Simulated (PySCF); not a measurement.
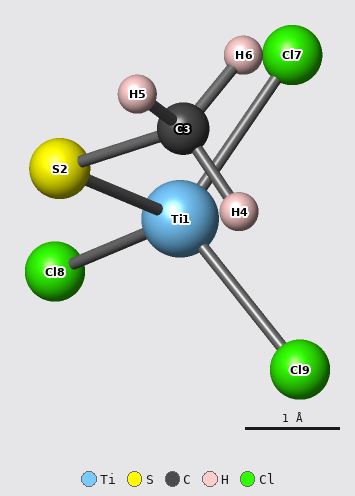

Fig. 1: The structure (ball-and-stick view, seen at an oblique angle; atoms are numbered from 1 in the order of the input). Sticks mark near contacts. Bond lengths as drawn: Cl–Ti 2.16 to 2.18 Å, C–H 1.10 Å, C–S 1.83 Å and S–Ti 2.22 Å.

Excited-state calculation, with input and output: CH3Cl3STi

- system: CH3Cl3STi (Ti(SMe)Cl3), SMILES C[S][Ti]([Cl])([Cl])[Cl]
- method: TDDFT CAM-B3LYP/def2-SVPD, vertical, gas phase, core orbitals frozen in the response (PySCF 2.14.0)

The geometry comes from this level: PBE0-D3(BJ)/def2-SVP. It belongs to a series of runs on one base structure; here: one ligand: Cl to SMe.

The program's output
```
coarse grid: 45312 points
cycle   1  E = -2667.5592261877  dE =  4.478e-01  |g| = 8.009e-01  |ddm| = 3.665e+00
cycle   2  E = -2660.6526650211  dE =  6.907e+00  |g| = 6.380e+00  |ddm| = 4.810e+00
cycle   3  E = -2667.5868036812  dE = -6.934e+00  |g| = 9.562e-01  |ddm| = 3.198e+00
cycle   4  E = -2667.7759405469  dE = -1.891e-01  |g| = 2.200e-01  |ddm| = 6.643e-01
cycle   5  E = -2667.7873508250  dE = -1.141e-02  |g| = 5.378e-02  |ddm| = 2.592e-01
cycle   6  E = -2667.7881405638  dE = -7.897e-04  |g| = 6.484e-03  |ddm| = 8.267e-02
cycle   7  E = -2667.7881564069  dE = -1.584e-05  |g| = 4.056e-03  |ddm| = 1.316e-02
cycle   8  E = -2667.7881627840  dE = -6.377e-06  |g| = 1.123e-03  |ddm| = 5.894e-03
final grid: 87568 points
cycle   9  E = -2667.7881308692  dE = -4.676e-07  |g| = 1.466e-03  |ddm| = 3.731e-03
cycle  10  E = -2667.7881283863  dE =  2.483e-06  |g| = 3.538e-03  |ddm| = 5.491e-03
cycle  11  E = -2667.7881316035  dE = -3.217e-06  |g| = 5.045e-04  |ddm| = 4.286e-03
cycle  12  E = -2667.7881316972  dE = -9.370e-08  |g| = 1.381e-04  |ddm| = 7.170e-04
cycle  13  E = -2667.7881317444  dE = -4.720e-08  |g| = 5.320e-05  |ddm| = 9.413e-04
cycle  14  E = -2667.7881317462  dE = -1.774e-09  |g| = 1.389e-05  |ddm| = 1.487e-04
cycle  15  E = -2667.7881317464  dE = -1.664e-10  |g| = 5.164e-06  |ddm| = 4.192e-05
```

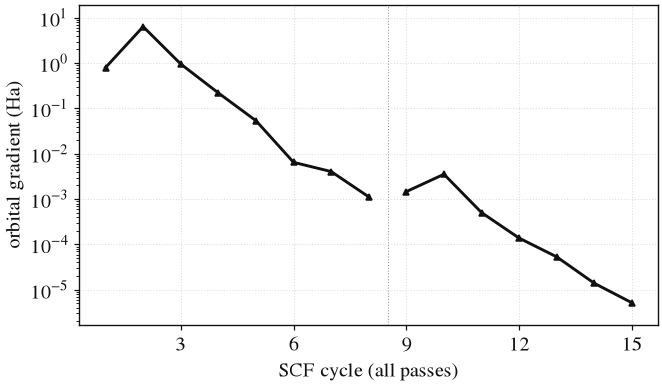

Fig. 2: Convergence of the self-consistent field: orbital gradient against the SCF cycle. The dotted line marks the change from a coarse to the final integration grid. The first 8 cycles use a coarse grid, the final grid takes over at cycle 9, and the field converges after 15 cycles in all.

```
converged SCF energy = -2667.7881317464

Static polarisability (au): isotropic 114.343, principal 104.273 109.235 129.521

Singlet excitations
state   eV       nm        f      main configurations
  1   2.8204    439.6   0.00178   H->L 0.97
  2   3.3458    370.6   0.01537   H->L+1 0.85
  3   3.6679    338.0   0.00066   H->L+2 0.94
  4   3.7475    330.8   0.00280   H-1->L 0.85
  5   3.7910    327.0   0.00306   H->L+4 0.76, H-1->L+1 0.18
  6   3.8685    320.5   0.00001   H-1->L+1 0.70, H->L+4 0.18
  7   3.9632    312.8   0.01397   H->L+3 0.83, H-1->L+4 0.11
  8   4.4946    275.9   0.00453   H-2->L 0.93
  9   4.6403    267.2   0.00086   H-1->L+2 0.87
 10   4.7359    261.8   0.00359   H-2->L+1 0.80, H-3->L 0.11
 11   4.7547    260.8   0.00147   H-1->L+3 0.87
 12   4.9585    250.0   0.00193   H-4->L 0.78, H-3->L+1 0.09
 13   4.9793    249.0   0.01905   H-3->L 0.76, H-2->L+1 0.08
 14   5.1291    241.7   0.00139   H-3->L+1 0.60, H-2->L+2 0.28
 15   5.1701    239.8   0.00928   H-4->L+1 0.56, H-5->L 0.30

Triplet excitations (Tamm-Dancoff, eV): 2.6081 2.6806 3.3791 3.4158
```

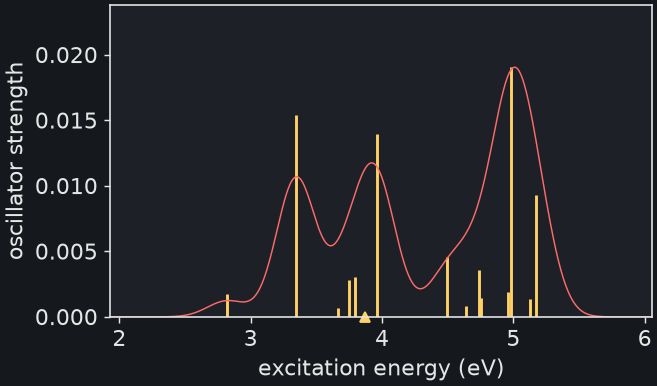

Fig. 3: Computed excitations as sticks (degenerate states added up, dark ones marked on the axis), with a Gaussian envelope of 0.35 eV full width at half maximum, scaled to the tallest. Of the 15 states the lowest lies at 2.82 eV (f = 0.002); the strongest line is at 4.98 eV, or 249 nm (f = 0.019).

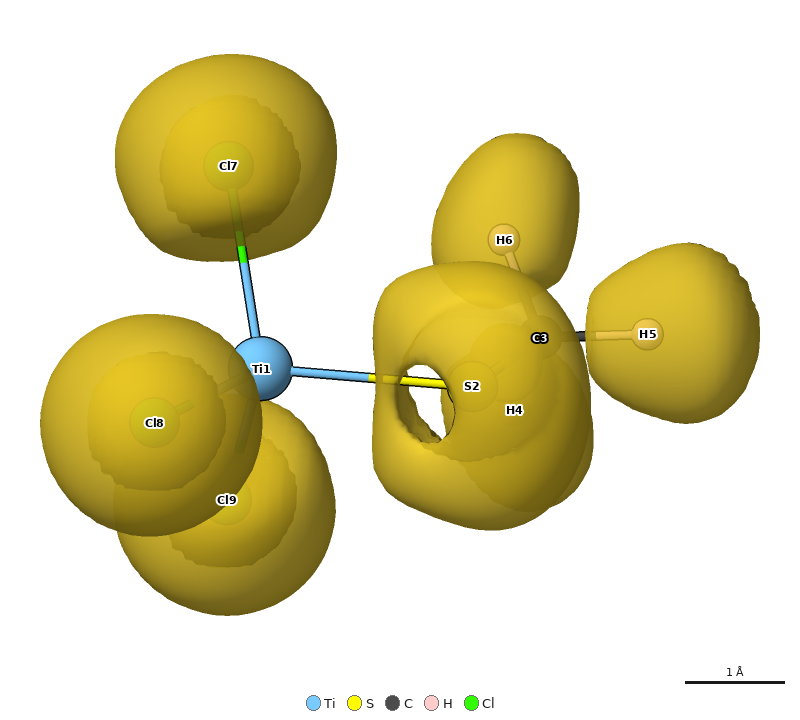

Fig. 4: Isosurface of the ELF at 0.8 (yellow), seen at a tilt. Core shells and regions of very low density are left out. Values along some short contacts: Ti–Cl (2.16 Å): the ELF peaks at about 0.85 in the valence shell of Cl, 0.8 Å from its nucleus, and is about 0.40 at the midpoint.

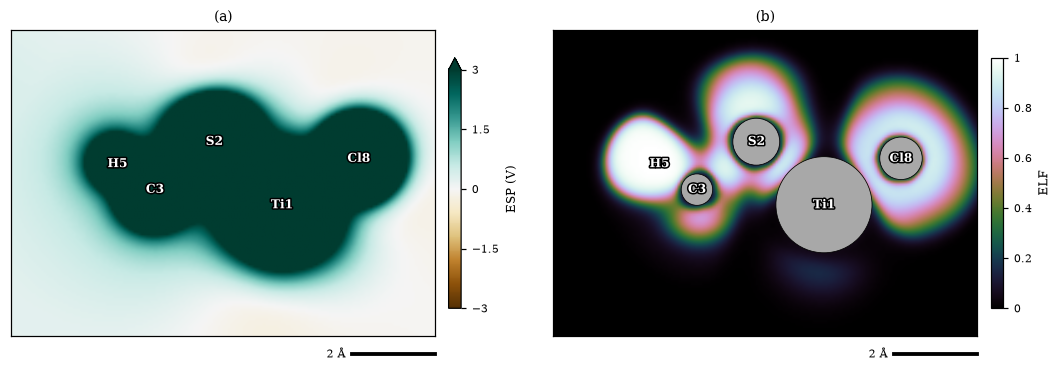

Fig. 5: (a) molecular electrostatic potential; (b) ELF on the plane of atoms S2, C3 and H5. Grey discs, where drawn, cover atomic cores. Atoms in the plane: Ti, S, C, H and Cl. Ti–Cl (2.16 Å): the ELF peaks at about 0.85 in the valence shell of Cl, 0.8 Å from its nucleus, and is about 0.40 at the midpoint. Ti–S (2.22 Å): the ELF peaks at about 0.90 in the valence shell of S, 0.9 Å from its nucleus, and is about 0.60 at the midpoint. The potential has no marked negative region in this plane.

This output came from the following input.

The input
```
{"job": {"kind": "uv", "xc": "CAM-B3LYP", "basis": "def2-SVPD", "ip": false, "nstates": 15}, "charge": 0, "multiplicity": 1}
Ti    -0.334305     0.672414    -1.288709
S     -0.534158     0.912229     0.912456
C      0.322631    -0.622049     1.417042
H     -0.243220    -1.501014     1.079283
H      0.374863    -0.613205     2.514079
H      1.339964    -0.646941     1.002701
Cl     1.795962     0.546828    -1.713916
Cl    -1.291242     2.395488    -2.162528
Cl    -1.297754    -1.213189    -1.786078
```

The first line tells a small driver script what to run in PySCF; the rest is the geometry in Å.

Launch command:
```bash
OMP_NUM_THREADS=1 python <driver script> task.json out
```

Key numbers

| quantity | value |
| --- | --- |
| outcome | converged |
| total energy | −2667.788132 hartree |
| HOMO | −9.21 eV |
| LUMO | −2.57 eV |
| dipole moment | 2.19 D |
| mean polarisability | 114.34 a.u. |
| lowest singlet excitation | 2.82 eV |
| hardware | 1 CPU thread, shared host |
| wall time | 92 s |
| peak memory | 0.9 GiB |

Hardware: one thread of AMD EPYC. The machine was shared with other jobs.
